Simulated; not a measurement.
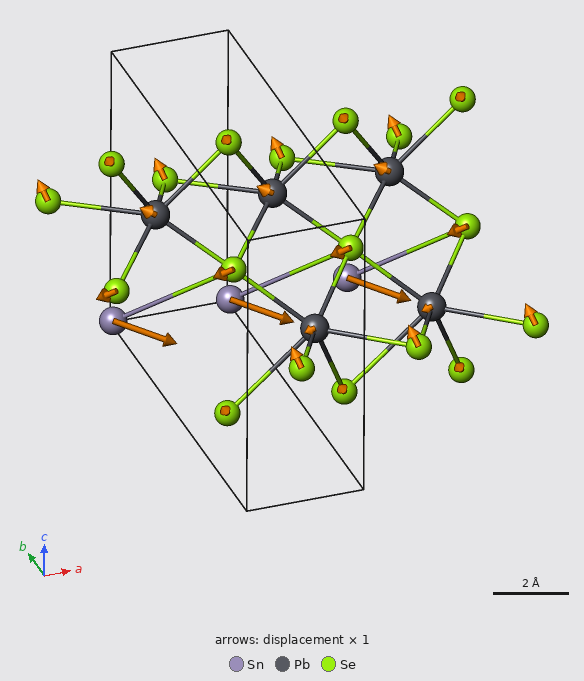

This is a relaxation of a crystal of SnPb₂Se₃ (built on the YB2Ru3-191 type type). The starting structure is drawn; orange arrows show the displacements (the part carried along by the change of the cell is left out), at their true length.

The picture is a ball-and-stick view of the cell of the calculation, reduced to other axes, repeated 2 × 1 × 1 with one cell outlined, seen from a free direction. Lengths and directions refer to the drawn axes.

Case: shaken.

Theory: DFT, PBEsol, plane waves, PAW.

The input:
```yaml
crystal:
  lattice:
    - [7.524399168, 0.0115996217, 0.0187373449]
    - [-3.7521540169, 6.5240820438, -0.0210234261]
    - [0.0093482328, -0.0067141947, 3.8010927968]
  atoms:
    - { symbol: Sn, position: [0.0217823141, 0.0207584442, -0.0013493757] }
    - { symbol: Pb, position: [0.3269780866, 0.6255781632, 9.25606e-05] }
    - { symbol: Pb, position: [0.6776431158, 0.3743597462, 0.0448236274] }
    - { symbol: Se, position: [0.4856255845, -0.0311381754, 0.5640803188] }
    - { symbol: Se, position: [0.0462795871, 0.527089626, 0.5885916548] }
    - { symbol: Se, position: [0.5108905464, 0.5158636003, 0.5462892144] }
kpoints:
  mp_grid: { grid: [6, 6, 6] }
hamiltonian:
  xc: pbesol
scf:
  occupations: { method: fermi_dirac, width: 0.05 }
relax:
  f_tol: 0.01
  cell: {}
  max_steps: 120
```

Launched with:
```bash
dft run input.yaml --threads 2 --pin off --max-ram 2211MiB --backend cpu --events-out ev --progress --plain --runs-dir out
```

What did the optimiser do to the structure, and how much energy did it gain?

Answer. Sn1 moves most relative to the cell: 1.85 Å along [3 −1 0]. By element the largest moves are Sn 1.85 Å, Se 0.71 Å, Pb 0.55 Å. Cell: a 3.801 → 3.915 Å (+3.0 %), b 7.524 → 7.809 Å (+3.8 %), c 7.526 → 7.800 Å (+3.6 %), α 60.2° → 59.9°, β 89.7° → 90.0°, γ 89.7° → 90.0°. Volume +10.5 %. Near-neighbour distances that change, for instance: Sn1–Se4 4.044 → 2.646 Å, Sn1–Se5 4.109 → 2.917 Å, Sn1–Se6 4.094 → 2.934 Å, Pb2–Se5 2.433 → 2.965 Å. New bonds form, among them: Sn1–Se4 (4.04 → 2.65 Å). Bond angles that change, for instance: Pb2–Se5–Pb3 176.8° → 159.7°, Pb2–Se6–Pb3 175.5° → 159.6°, Se4–Pb2–Se6 72.2° → 87.9°. Within 0.06 Å the space group is P1 at the start and Amm2 at the end; at a tighter tolerance small leftover displacements or strains of the cell lower it. The energy falls by 600 meV per atom in 17 accepted moves (18 points after the start). Largest force component: 3 eV/Å at the start, 0.0047 eV/Å at the end. Pressure: 3.40 GPa at the start and 0.00 GPa at the end. At 1 point the geometry stayed and the basis and grid were re-selected for the new cell (energy shift of 0.3 meV per atom at most each time). The run took 14 min on 2 threads of Arm Neoverse V2 (shared host), peak memory 1.3 GiB.
